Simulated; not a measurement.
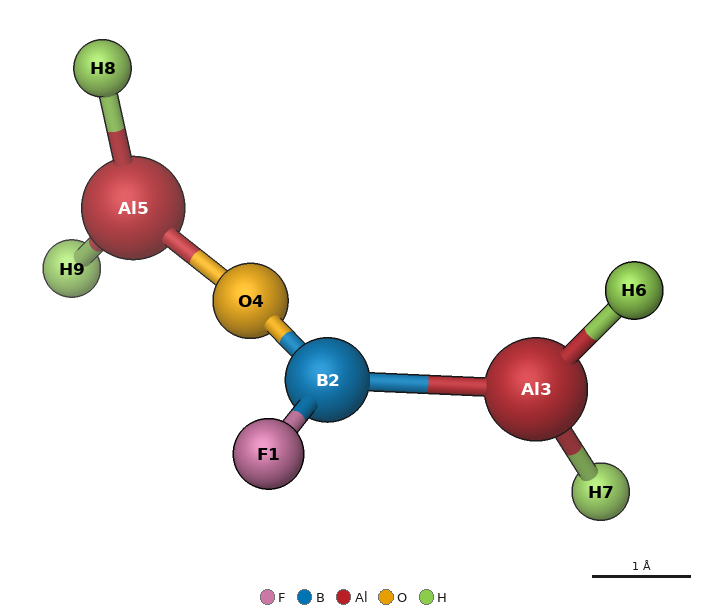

Orthographic view. Atoms fade into the background with distance from the viewer. Computed geometry: PBE-D4/def2-SVP optimisation. No frequency run is at hand to confirm it as a minimum.

Give the geometry as a Z-matrix, atoms in numerical order, with these reference atoms: 2 to 1; 3 to 2, 1; 4 to 2, 1, 3; 5 to 4, 1, 2; 6 to 3, 2, 4; 7 to 3, 6, 2; 8 to 5, 4, 1; 9 to 5, 8, 4.

```
F  
B    1   1.354
Al   2   2.154   1   120.8
O    2   1.351   1   117.4   3   179.9
Al   4   1.727   1   140.1   2  -179.3
H    3   1.611   2   121.6   4    87.5
H    3   1.609   6   116.7   2   177.6
H    5   1.590   4   116.7   1    89.3
H    5   1.590   8   126.7   4  -177.0
```

Time and hardware: the run behind this (9 atoms in its input) needed 66 s of wall time on 2 threads of Arm Neoverse V2. The host was shared with other jobs. The program was a development build.
